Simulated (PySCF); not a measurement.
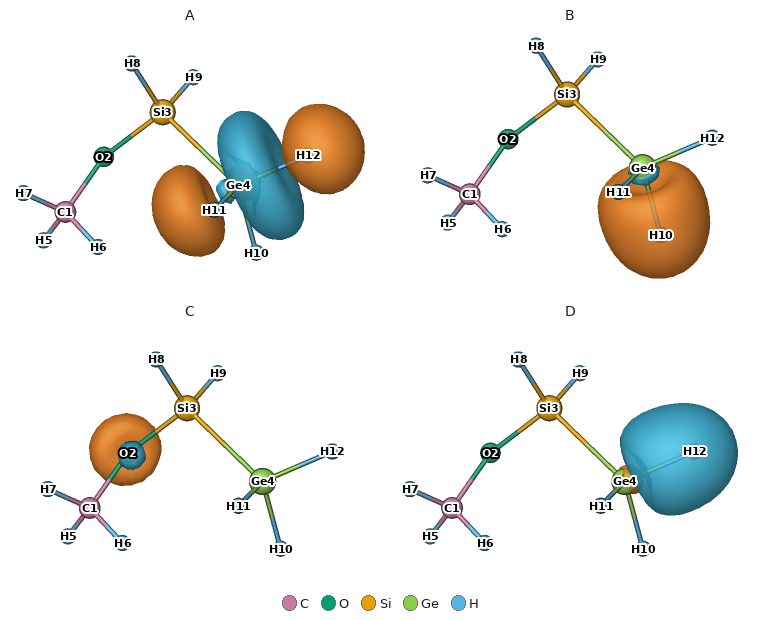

Figure 1: CH8GeOSi, SMILES `CO[SiH2][GeH3]`. Intrinsic bond orbitals (IBO), occupied and valence-virtual; each surface holds about 70 % of the orbital's density. Energies are diagonal elements of the Fock matrix.

Level of theory: PBE0/def2-SVP (PySCF), at a geometry from GFN2-xTB. No frequency check shows the geometry to be a minimum. GFN2-xTB bond lengths at metals and heavier atoms can be off by up to 0.1 Å and shapes distorted, which carries into these values.

The calculation's input:

```python
import numpy as np
from pyscf import gto, scf, dft, lo
from pyscf.data.elements import chemcore

def solve(mol, dm0=None, hcore=None):
    mf = (dft.UKS if mol.spin else dft.RKS)(mol, xc='pbe0')
    mf.grids.level = 3
    mf = mf.density_fit(auxbasis='def2-universal-jkfit')
    mf.conv_tol, mf.max_cycle = 1e-8, 80
    if hcore is not None:
        mf.get_hcore = lambda *args: hcore
    mf.kernel(dm0)
    if not mf.converged:
        mf = mf.newton().run(mf.mo_coeff, mf.mo_occ, max_cycle=30)
    assert mf.converged, 'SCF not converged'
    return mf

mol = gto.M(atom='''
C     -2.24546    -1.14657     0.11412
O     -1.94938     0.14401    -0.31516
Si    -0.67251     1.05564     0.08590
Ge     1.29760    -0.20559    -0.01351
H     -2.97177    -1.57922    -0.57519
H     -1.34579    -1.77297     0.12582
H     -2.67328    -1.12880     1.11990
H     -0.81657     1.60181     1.44266
H     -0.78577     2.08574    -0.93446
H      1.39221    -1.20862    -1.13111
H      1.60117    -1.05603     1.19202
H      2.55962     0.58514    -0.17345
''', basis='def2-svp', charge=0, spin=0, verbose=4)
mf = solve(mol)
occ_all = mf.mo_coeff[:, mf.mo_occ > 0]
occ = occ_all[:, chemcore(mol):]
loc = lo.ibo.ibo(mol, occ, iaos=lo.iao.iao(mol, occ_all))
fock, s = mf.get_fock(), mf.get_ovlp()
ortho = lo.orth_ao(mol, 'meta_lowdin')
ortho = lo.vec_lowdin(lo.iao.iao(mol, occ_all), s)
labels = lo.iao.reference_mol(mol).ao_labels(fmt=None)
vir = lo.vvo.livvo(mol, occ_all, mf.mo_coeff[:, mf.mo_occ == 0])
both = np.hstack([loc, vir])
p = (ortho.T @ s @ both) ** 2
pop = np.array([p[[l[0] == a for l in labels]].sum(0) for a in range(mol.natm)])
spd = np.array([[p[[l[0] == a and l[2][-1] == k for l in labels]].sum(0) for k in 'spd'] for a in range(mol.natm)])
eps = np.einsum('pi,pq,qi->i', both, fock, both)
for i in np.argsort(eps):
    top = np.argsort(-pop[:, i])[:3]
    print('%3d %s %9.4f Eh ' % (i + 1, 'occ' if i < loc.shape[1] else 'vir', eps[i]), '  '.join('%s%d %.3f' % (mol.atom_symbol(a), a + 1, pop[a, i]) for a in top))
np.savez('result.npz', c=both, nocc=loc.shape[1], pop=pop, spd=spd, eps=eps, e=mf.e_tot)
```

Run with:

```sh
OMP_NUM_THREADS=1 python input.py
```

The run took 5.8 s on 1 thread of AMD EPYC 9R45 96-Core Processor (Zen 5), with other jobs on the host, peak memory 0.52 GiB.

### Name the orbitals, with their atomic make-up and energies.

By panel:
- A: σ* orbital Ge4–H12 (Ge4 53 %, H12 46 %; 5.6 eV)
- B: σ bond H10–Ge4 (H10 53 %, Ge4 47 %; −11.1 eV)
- C: lone pair on O2 (sp2.7-type) (O2 96 %; −12.3 eV)
- D: σ bond H12–Ge4 (H12 53 %, Ge4 47 %; −11.2 eV)
